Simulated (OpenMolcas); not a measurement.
# CH4FSi (SMILES [CH2][SiH2]F), step by step, part 2 of 4

OpenMolcas 26.06. The steps go on from the part before.

## (4) An energy scan at CASPT2(3,3)/ANO-RCC-VDZP (DKH2, ipea shift 0.25 Eh, pt2 variant SS) (run 3)

Contents of step3.inp:

```
>>> COPY $CurrDir/step2.RasOrb $Project.RasOrb
>>> ForEach K in (1, 2, 3, 4, 5, 6, 7, 8, 9)

&GATEWAY
 Coord=$CurrDir/point$K.xyz
 Basis=ANO-RCC-VDZP
 Group=NoSym

&SEWARD

&RASSCF
 FileOrb=$Project.RasOrb
 Spin=2
 Nactel=3 0 0
 Inactive=15
 Ras2=3
 OrbListing=Nothing

&CASPT2
 Imaginary=0.2
 Frozen=7
>>> EndDo
```

Command:

```bash
export MOLCAS_MEM=1860
pymolcas step3.inp > step3.log
```

Log:

```text
--- Start Module: gateway ---

                                              &GATEWAY

                       available to each process: 1.9 GB of memory, 1 thread

++    Symmetry information:
      ---------------------

                    Character Table for C1

                             E
                    a        1  x, y, xy, Rz, z, xz, Ry, yz, Rx, I
--

++    Basis set information:
      ----------------------

      Basis set label: C.ANO-RCC...3S2P1D.

      Electronic valence basis set:
      ------------------
      Associated Effective Charge   6.000000 au
      Associated Actual Charge      6.000000 au
      Nuclear Model: Point charge

      Shell  nPrim  nBasis  Cartesian Spherical Contaminant
         s      14       3        X
         p       9       2        X
         d       4       1                 X

      Basis set label: SI.ANO-RCC...4S3P1D.

      Electronic valence basis set:
      ------------------
      Associated Effective Charge  14.000000 au
      Associated Actual Charge     14.000000 au
      Nuclear Model: Point charge

      Shell  nPrim  nBasis  Cartesian Spherical Contaminant
         s      17       4        X
         p      12       3        X
         d       5       1                 X

      Basis set label: F.ANO-RCC...3S2P1D.

      Electronic valence basis set:
      ------------------
      Associated Effective Charge   9.000000 au
      Associated Actual Charge      9.000000 au
      Nuclear Model: Point charge

      Shell  nPrim  nBasis  Cartesian Spherical Contaminant
         s      14       3        X
         p       9       2        X
         d       4       1                 X

      Basis set label: H.ANO-RCC...2S1P.

      Electronic valence basis set:
      ------------------
      Associated Effective Charge   1.000000 au
      Associated Actual Charge      1.000000 au
      Nuclear Model: Point charge

      Shell  nPrim  nBasis  Cartesian Spherical Contaminant
         s       8       2        X
         p       4       1        X
--

++    Molecular structure info:
      -------------------------

                    ************************************************
                    **** Cartesian Coordinates / bohr, angstrom ****
                    ************************************************

     Center  Label                x              y              z                     x              y              z
        1      C1              -1.662490       0.642042      -0.906757             -0.879752       0.339754      -0.479835
        2      SI2              1.097455      -0.186414       0.998654              0.580748      -0.098646       0.528465
        3      F3               1.218397      -3.195236       1.297231              0.644748      -1.690846       0.686465
        4      H4              -2.917457      -0.769772      -1.705544             -1.543852      -0.407346      -0.902535
        5      H5              -2.161567       2.587704      -1.326465             -1.143852       1.369354      -0.701935
        6      H6               0.963571       0.813716       3.317036              0.509900       0.430600       1.755300
        7      H7               3.488714       0.644688      -0.218707              1.846148       0.341154      -0.115735

                    ***************************************
                    *    InterNuclear Distances / bohr    *
                    ***************************************

               1 C1            2 SI2           3 F3            4 H4            5 H5            6 H6
    1 C1       0.000000
    2 SI2      3.454595        0.000000
    3 F3       5.280320        3.026018        0.000000
    4 H4       2.050908        4.875706        5.657281        0.000000
    5 H5       2.052031        4.870640        7.193770        3.462329        0.000000
    6 H6       4.976555        2.528454        4.496248        6.541875        5.871595        0.000000
    7 H7       5.196954        2.809060        4.711414        6.726843        6.076851        4.348149

               7 H7
    7 H7       0.000000

                    *******************************************
                    *    InterNuclear Distances / angstrom    *
                    *******************************************

               1 C1            2 SI2           3 F3            4 H4            5 H5            6 H6
    1 C1       0.000000
    2 SI2      1.828093        0.000000
    3 F3       2.794225        1.601300        0.000000
    4 H4       1.085294        2.580113        2.993704        0.000000
    5 H5       1.085888        2.577432        3.806779        1.832185        0.000000
    6 H6       2.633479        1.338000        2.379312        3.461811        3.107114        0.000000
    7 H7       2.750109        1.486491        2.493173        3.559692        3.215731        2.300941

               7 H7
    7 H7       0.000000

                    **************************************
                    *    Valence Bond Angles / degree    *
                    **************************************
                          Atom centers                 Phi
                      4 H4       1 C1       5 H5       115.10
                      6 H6       2 SI2      7 H7       108.99
--

            Nuclear Potential Energy            108.56628606 au

--- Stop Module: gateway /rc=_RC_ALL_IS_WELL_ ---

--- Start Module: seward ---

                                              &SEWARD

                       available to each process: 1.9 GB of memory, 1 thread

[... 131 lines left out ...]
      Convergence after 12 iterations
[... 12 lines left out ...]
      conf/sym  111     Coeff  Weight
[... 14 lines left out ...]
      RASSCF energy for state  1                   -429.35639774
[... 42 lines left out ...]
      Dipole Moment (debye):
[... 122 lines left out ...]
      Imaginary shift                            0.20
[... 49 lines left out ...]
      Total energy:            -429.7607733486
[... 287 lines left out ...]
                                         RASSCF iterations: Energy and convergence statistics
[... 21 lines left out ...]
      energy=    -429.364937
[... 11 lines left out ...]
++    Final optimization conditions:
[... 17 lines left out ...]
      Von Neumann Entropy (Root   1) =  0.57343
[... 109 lines left out ...]
 ###    WARNING: User changed nr of frozen orbitals.                         ###
[... 88 lines left out ...]
      Reference energy:        -429.3649371563
[... 223 lines left out ...]
      Nuclear repulsion energy =  107.24165658
[... 88 lines left out ...]
      printout of CI-coefficients larger than  0.05 for root  1
[... 9 lines left out ...]
      *                                                    Final results                                                     *
[... 19 lines left out ...]
::    RASSCF root number  1 Total energy:   -429.35742564
[... 98 lines left out ...]
      Spin density orbitals for root   1 are written to the SPDORB.1 file
[... 98 lines left out ...]
  FINAL CASPT2 RESULT:
[... 27 lines left out ...]
::    CASPT2 Root  1     Total energy:   -429.76322827
[... 283 lines left out ...]
      Note: transformation to natural orbitals
[... 8 lines left out ...]
      Natural orbitals and occupation numbers for root  1
[... 20 lines left out ...]
      Final state energy(ies):
[... 102 lines left out ...]
      Natural orbitals for root   1 are written to the RASORB.1 file
[... 72 lines left out ...]
 Compute H0 matrices for state    1
[... 34 lines left out ...]
      Reference weight:           0.88547
[... 296 lines left out ...]
      Convergence after 14 iterations
[... 12 lines left out ...]
      conf/sym  111     Coeff  Weight
[... 14 lines left out ...]
      RASSCF energy for state  1                   -429.29059207
[... 42 lines left out ...]
      Dipole Moment (debye):
[... 124 lines left out ...]
      Imaginary shift                            0.20
[... 51 lines left out ...]
      Total energy:            -429.7015247292
[... 291 lines left out ...]
                                         RASSCF iterations: Energy and convergence statistics
[... 21 lines left out ...]
      energy=    -429.241375
[... 11 lines left out ...]
++    Final optimization conditions:
[... 17 lines left out ...]
      Von Neumann Entropy (Root   1) =  0.58041
[... 111 lines left out ...]
 ###    WARNING: User changed nr of frozen orbitals.                         ###
[... 89 lines left out ...]
      Reference energy:        -429.2413745462
[... 226 lines left out ...]
      Nuclear repulsion energy =  104.18444190
[... 88 lines left out ...]
      printout of CI-coefficients larger than  0.05 for root  1
[... 9 lines left out ...]
      *                                                    Final results                                                     *
[... 19 lines left out ...]
::    RASSCF root number  1 Total energy:   -429.19332962
[... 98 lines left out ...]
      Spin density orbitals for root   1 are written to the SPDORB.1 file
[... 97 lines left out ...]
  FINAL CASPT2 RESULT:
[... 30 lines left out ...]
::    CASPT2 Root  1     Total energy:   -429.61672784
[... 283 lines left out ...]
      Note: transformation to natural orbitals
[... 8 lines left out ...]
      Natural orbitals and occupation numbers for root  1
[... 20 lines left out ...]
      Final state energy(ies):
[... 100 lines left out ...]
      Natural orbitals for root   1 are written to the RASORB.1 file
[... 72 lines left out ...]
 Compute H0 matrices for state    1
[... 33 lines left out ...]
      Reference weight:           0.84489
[... 298 lines left out ...]
      Convergence after 40 iterations
[... 12 lines left out ...]
      conf/sym  111     Coeff  Weight
[... 14 lines left out ...]
      RASSCF energy for state  1                   -429.21328173
[... 42 lines left out ...]
      Dipole Moment (debye):
[... 44 lines left out ...]
      Natural Bond Order analysis for root number:  1

++    Natural Bond Order analysis
      ---------------------------
      Based on LoProp computed density
      -------------------------------------------------------------------------------------
      Atom A       Atom B       Bond Order
        C1           SI2            0.823
      -------------------------------------------------------------------------------------
      NBO located      1.645 electrons involved in    1 bonds.
      NBO located      0.998 non-bonded electrons on atom C1
      NBO located      0.995 non-bonded electrons on atom SI2
      NBO located      0.997 non-bonded electrons on atom SI2
      NBO located      1.000 non-bonded electrons on atom SI2
      NBO located      1.000 non-bonded electrons on atom SI2
      NBO located      1.000 non-bonded electrons on atom SI2
      NBO located      1.000 non-bonded electrons on atom F3
      NBO located      0.985 non-bonded electrons on atom F3
      NBO located      0.982 non-bonded electrons on atom F3
      The remaining    7.778 electrons are to be considered as diffuse
--

--

      Average orbitals are written to the RASORB file
      Natural orbitals for root   1 are written to the RASORB.1 file
      Spin density orbitals for root   1 are written to the SPDORB.1 file

--- Stop Module: rasscf /rc=_RC_ALL_IS_WELL_ ---
--- Module rasscf spent 6 seconds ---

--- Start Module: caspt2 ---

                                              &CASPT2

                       available to each process: 1.9 GB of memory, 1 thread

 ###############################################################################
 ###    WARNING: User changed nr of frozen orbitals.                         ###
 ###############################################################################

++    Wave function specifications:
      -----------------------------

      Number of closed shell electrons          16
      Number of electrons in active shells       3
      Max number of holes in RAS1 space          0
      Max number of electrons in RAS3 space      0
      Number of inactive orbitals                8
      Number of active orbitals                  3
      Number of secondary orbitals              48
      Spin quantum number                      0.5
      State symmetry                             1
      Number of CSFs                             8
      Number of CASSCF root(s) available         1
      CASPT2 state passed to geometry opt.       1
      A file JOBMIX will be created
      This is a CASSCF or RASSCF reference function
--

++    Orbital specifications:
      -----------------------

      Symmetry species                           1
                                                 a
      Frozen orbitals                            7
      Inactive orbitals                          8
      Active orbitals                            3
      Secondary orbitals                        48
      Deleted orbitals                           0
      Number of basis functions                 66
--

++    CASPT2 specifications:
      ----------------------

      Type of calculation                        SS-CASPT2
      Fock operator                              state-specific
      IPEA shift                                 0.25
      Real shift                                 0.00
      Imaginary shift                            0.20
      The input orbitals will be transformed to quasi-canonical
--

--------------------------------------------------------------------------------
 Estimated memory requirements:
  POLY3 :                   250248
  RHS:                      313416
  SIGMA :                   362896
  PRPCTL:                        0
 Available workspace:    232487588

++ CASPT2 computation for group   1

********************************************************************************
 Multi-State initialization phase begins for group   1
--------------------------------------------------------------------------------
********************************************************************************
 Compute H0 matrices for state    1
--------------------------------------------------------------------------------
--------------------------------------------------------------------------------
 H0 matrices have been computed.

********************************************************************************
  CASPT2 EQUATION SOLUTION
--------------------------------------------------------------------------------

  Total nr of CASPT2 parameters:
   Before reduction:      157596
   After  reduction:      151416

 Variance of |WF0>:       1.5950195212

 The contributions to the second order correlation energy in atomic units.
-----------------------------------------------------------------------------------------------------------------------------
  IT.      VJTU        VJTI        ATVX        AIVX        VJAI        BVAT        BJAT        BJAI        TOTAL       RNORM
-----------------------------------------------------------------------------------------------------------------------------
   1    -0.000002   -0.000988   -0.000005   -0.004480   -0.014646   -0.010425   -0.017373   -0.376403   -0.424321    0.021855
   2    -0.000002   -0.001169   -0.000005   -0.004704   -0.014888   -0.010534   -0.017370   -0.377183   -0.425855    0.007313
   3    -0.000002   -0.001194   -0.000005   -0.004634   -0.014865   -0.010529   -0.017284   -0.376915   -0.425427    0.002069
[... 4 lines of this table left out ...]
   8    -0.000002   -0.001204   -0.000005   -0.004609   -0.014840   -0.010517   -0.017283   -0.376896   -0.425356    0.000002
-----------------------------------------------------------------------------------------------------------------------------

  FINAL CASPT2 RESULT:

      Reference energy:        -429.2132817278
      E2 (Non-variational):      -0.4253561188
      Shift correction:          -0.0030543640
      E2 (Variational):          -0.4284104828
      Total energy:            -429.6416922106
      Residual norm:              0.0000005055
      Reference weight:           0.86330

      Contributions to the CASPT2 correlation energy
      Active & Virtual Only:         -0.0105220699
      One Inactive Excited:          -0.0218936275
      Two Inactive Excited:          -0.3929404214

++ Denominators, etc.
--------------------------------------------------------------------------------------------------------------
 Report on small energy denominators, large coefficients, and large energy contributions.
CASE  SYMM ACTIVE-MIX  NON-ACTIVE INDICES          DENOMINATOR     RHS VALUE       COEFFICIENT     CONTRIBUTION
VJTU     1  Mu1.0001  In1.015                       0.20063130     -0.00000500      0.00068897     -0.00000000
VJTIP    1  Mu1.0002  In1.015 In1.015               1.52132539      0.02243391     -0.03385490     -0.00075950
VJAIP    1  Mu1.0002  Se1.020 In1.015 In1.015       1.14106339     -0.02978956      0.05140583     -0.00153136
[... 7 lines of this table left out ...]
BJAIM    1  Se1.061 In1.011 Se1.061 In1.012         7.09978837      0.21939744     -0.03088372     -0.00677581
--

   (Skipping property calculation,
    use PROP keyword to activate)
--

  Total CASPT2 energies:
::    CASPT2 Root  1     Total energy:   -429.64169221

  A NEW JOBIPH FILE NAMED 'JOBMIX' IS PREPARED.
********************************************************************************
--- Stop Module: caspt2 /rc=_RC_ALL_IS_WELL_ ---

>>> END FOREACH

.##################.
.# Happy landing! #.
.##################.

    Timing: Wall=80.34 User=68.61 System=11.62
```

Wall time 81 s (1 thread of Arm Neoverse V1, shared host); peak memory 0.42 GiB.

The scan, from its lowest point:

| H6–Si2 (Å) | energy (kJ/mol) |
| --- | --- |
| 1.338 | 23.7 |
| 1.486 | 0.0 |
| 1.635 | 17.3 |
| 1.858 | 78.8 |
| 2.155 | 179.3 |
| 2.527 | 295.5 |
| 2.973 | 401.9 |
| 3.567 | 490.7 |
| 4.459 | 336.4 |

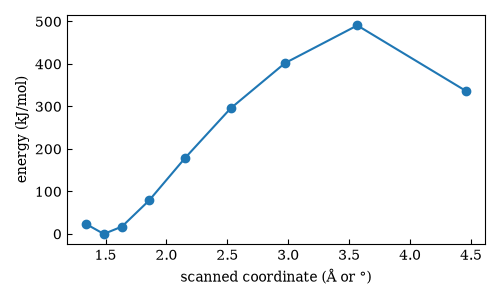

Energy along the scan.

Past 3.57 Å the energy drops again. On a bond that is being broken this is more likely a change to another orbital solution than a real barrier; the points needn't lie on one state.

(Continued in part 3 of 4.)
